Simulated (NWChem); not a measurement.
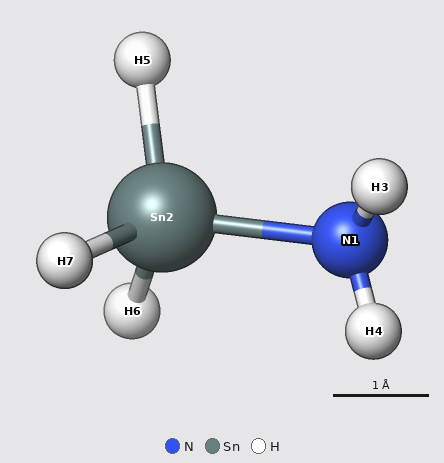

Fig. 1: The input geometry (ball-and-stick view, seen at a tilt; atoms are numbered from 1 in the order of the input). Sticks mark near contacts.

**Energy and gradient calculation, with input and output: SnNH$_{5}$ (part 1 of 2)**

The run: energy and gradient calculation of SnNH$_{5}$, SMILES [NH2][SnH3]. Method and program: HF/STO-3G, RHF (NWChem 7.3.0).

The geometry comes from this level: PBE0-D4/def2-TZVP.

Input:
```
START mymol
TITLE "H5NSn"
memory 2200 mb

GEOMETRY units angstroms noautosym nocenter noautoz
  N     -0.499600    -1.183300     0.116600
  Sn     0.136800     0.730400    -0.135600
  H     -0.001800    -1.844500    -0.466500
  H     -0.413700    -1.504900     1.072700
  H     -0.115800     1.092800    -1.781700
  H     -0.836300     1.684400     0.888000
  H      1.791700     0.957100     0.260900
END

BASIS "ao basis" spherical bse
  * library STO-3G
END

SCF
  thresh 1e-08
  maxiter 80
END

TASK scf gradient
```

Hardware: 1 thread of Intel Xeon @ 2.50GHz (Skylake/Cascade Lake), 16 GiB of memory available, shared host.

Launched with:
```bash
nwchem mymol.nw > mymol.out
```

Log:
```
Northwest Computational Chemistry Package (NWChem) 7.3.0
             --------------------------------------------------------

           Job information
           ---------------

    nwchem branch   = 7.3.0
    use scalapack   = T
    input           = mymol.nw
    prefix          = mymol.
    data base       = ./mymol.db
    status          = startup
    nproc           =        1

           Memory information
           ------------------

    heap     =     72089600 doubles =      550.0 Mbytes
    stack    =     72089597 doubles =      550.0 Mbytes
    global   =    144179200 doubles =     1100.0 Mbytes (distinct from heap & stack)
    total    =    288358397 doubles =     2200.0 Mbytes
    verify   = yes
    hardfail = no

           Directory information
           ---------------------

  0 permanent = .
  0 scratch   = .

                                NWChem Input Module
                                -------------------

                                       H5NSn
                                       -----

 Scaling coordinates for geometry "geometry" by  1.889725989
 (inverse scale =  0.529177249)

                             Geometry "geometry" -> ""
                             -------------------------

 Output coordinates in angstroms (scale by  1.889725989 to convert to a.u.)

  No.       Tag          Charge          X              Y              Z
 ---- ---------------- ---------- -------------- -------------- --------------
    1 N                    7.0000    -0.49960000    -1.18330000     0.11660000
    2 Sn                  50.0000     0.13680000     0.73040000    -0.13560000
    3 H                    1.0000    -0.00180000    -1.84450000    -0.46650000
    4 H                    1.0000    -0.41370000    -1.50490000     1.07270000
    5 H                    1.0000    -0.11580000     1.09280000    -1.78170000
    6 H                    1.0000    -0.83630000     1.68440000     0.88800000
    7 H                    1.0000     1.79170000     0.95710000     0.26090000

      Atomic Mass
      -----------

      N                 14.003070
      Sn               117.901800
      H                  1.007825

 Effective nuclear repulsion energy (a.u.)     170.7220916143

            Nuclear Dipole moment (a.u.)
            ----------------------------
        X                 Y               Z
 ---------------- ---------------- ----------------
     7.1184088264    54.0873592999   -11.3202145620

            XYZ format geometry
            -------------------
     7
 geometry
 N                    -0.49960000    -1.18330000     0.11660000
 Sn                    0.13680000     0.73040000    -0.13560000
 H                    -0.00180000    -1.84450000    -0.46650000
 H                    -0.41370000    -1.50490000     1.07270000
 H                    -0.11580000     1.09280000    -1.78170000
 H                    -0.83630000     1.68440000     0.88800000
 H                     1.79170000     0.95710000     0.26090000

 ==============================================================================
                                internuclear distances
 ------------------------------------------------------------------------------
       center one      |      center two      | atomic units |  angstroms
 ------------------------------------------------------------------------------
    2 Sn               |   1 N                |     3.84078  |     2.03245
    3 H                |   1 N                |     1.91320  |     1.01242
    4 H                |   1 N                |     1.91314  |     1.01239
    5 H                |   2 Sn               |     3.22074  |     1.70434
    6 H                |   2 Sn               |     3.22075  |     1.70435
    7 H                |   2 Sn               |     3.24422  |     1.71677
 ------------------------------------------------------------------------------
                         number of included internuclear distances:          6
 ==============================================================================

 ==============================================================================
                                 internuclear angles
 ------------------------------------------------------------------------------
        center 1       |       center 2       |       center 3       |  degrees
 ------------------------------------------------------------------------------
    2 Sn               |   1 N                |   3 H                |   112.92
    2 Sn               |   1 N                |   4 H                |   112.94
    3 H                |   1 N                |   4 H                |   107.14
    1 N                |   2 Sn               |   5 H                |   105.88
    1 N                |   2 Sn               |   6 H                |   105.89
    1 N                |   2 Sn               |   7 H                |   113.42
    5 H                |   2 Sn               |   6 H                |   112.11
    5 H                |   2 Sn               |   7 H                |   109.75
    6 H                |   2 Sn               |   7 H                |   109.74
 ------------------------------------------------------------------------------
                            number of included internuclear angles:          9
 ==============================================================================

 Summary of "ao basis" -> "" (spherical)
 ------------------------------------------------------------------------------
       Tag                 Description            Shells   Functions and Types
 ---------------- ------------------------------  ------  ---------------------
 *                           STO-3G                   on all atoms

                      Basis "ao basis" -> "ao basis" (spherical)
                      -----
  [basis functions not shown]

 Summary of "ao basis" -> "ao basis" (spherical)
 ------------------------------------------------------------------------------
       Tag                 Description            Shells   Functions and Types
 ---------------- ------------------------------  ------  ---------------------
 N                           STO-3G                  3        5   2s1p
 Sn                          STO-3G                 11       27   5s4p2d
 H                           STO-3G                  1        1   1s

                                 NWChem SCF Module
                                 -----------------

                                       H5NSn

  ao basis        = "ao basis"
  functions       =    37
  atoms           =     7
  closed shells   =    31
  open shells     =     0
  charge          =   0.00
  wavefunction    = RHF
  input vectors   = atomic
  output vectors  = ./mymol.movecs
  use symmetry    = F
  symmetry adapt  = F

 Summary of "ao basis" -> "ao basis" (spherical)
 ------------------------------------------------------------------------------
       Tag                 Description            Shells   Functions and Types
 ---------------- ------------------------------  ------  ---------------------
 N                           STO-3G                  3        5   2s1p
 Sn                          STO-3G                 11       27   5s4p2d
 H                           STO-3G                  1        1   1s

 Forming initial guess at       0.1s

      Superposition of Atomic Density Guess
      -------------------------------------

 Sum of atomic energies:       -6019.14174262

      Non-variational initial energy
      ------------------------------

 Total energy =   -6019.075881
 1-e energy   =   -8670.585015
 2-e energy   =    2480.787043
 HOMO         =      -0.158354
 LUMO         =       0.332743

 Starting SCF solution at       0.5s

 ----------------------------------------------
         Quadratically convergent ROHF

 Convergence threshold     :          1.000E-08
 Maximum no. of iterations :           80
 Final Fock-matrix accuracy:          1.000E-10
 ----------------------------------------------

              iter       energy          gnorm     gmax       time
             ----- ------------------- --------- --------- --------
                 1    -6019.9152116928  5.42D-01  3.36D-01      0.8
                 2    -6019.9408978639  1.50D-01  5.84D-02      1.1
                 3    -6019.9433370312  5.64D-03  3.81D-03      1.9
                 4    -6019.9433450685  1.33D-05  5.48D-06      3.3
                 5    -6019.9433450685  4.26D-10  1.30D-10      5.2

       Final RHF  results
       ------------------

         Total SCF energy =  -6019.943345068532
      One-electron energy =  -8664.413222957839
      Two-electron energy =   2473.747786275045
 Nuclear repulsion energy =    170.722091614262

        Time for solution =      4.7s

             Final eigenvalues
             -----------------

              1
    1 *********
    2 -153.5261
    3 -145.3558
    4 -145.3556
    5 -145.3556
    6  -29.6006
    7  -26.5830
    8  -26.5827
    9  -26.5825
   10  -18.1852
   11  -18.1850
   12  -18.1847
   13  -18.1845
   14  -18.1843
   15  -15.2176
   16   -4.8065
   17   -3.5595
   18   -3.5586
   19   -3.5577
   20   -1.0317
   21   -0.8868
   22   -0.8860
   23   -0.8793
   24   -0.8784
   25   -0.8773
   26   -0.5581
   27   -0.5466
   28   -0.4133
   29   -0.3798
   30   -0.3755
   31   -0.2856
   32    0.4073
   33    0.4503
   34    0.4814
   35    0.4851
   36    0.7333
   37    0.7729

                       ROHF Final Molecular Orbital Analysis
                       -------------------------------------
```

Time and hardware: the NWChem run behind this (7 atoms in its input) took 7.2 s (wall time) on one thread of Intel Xeon Platinum 8259CL (Skylake/Cascade Lake). The machine was shared, so the time is rough.
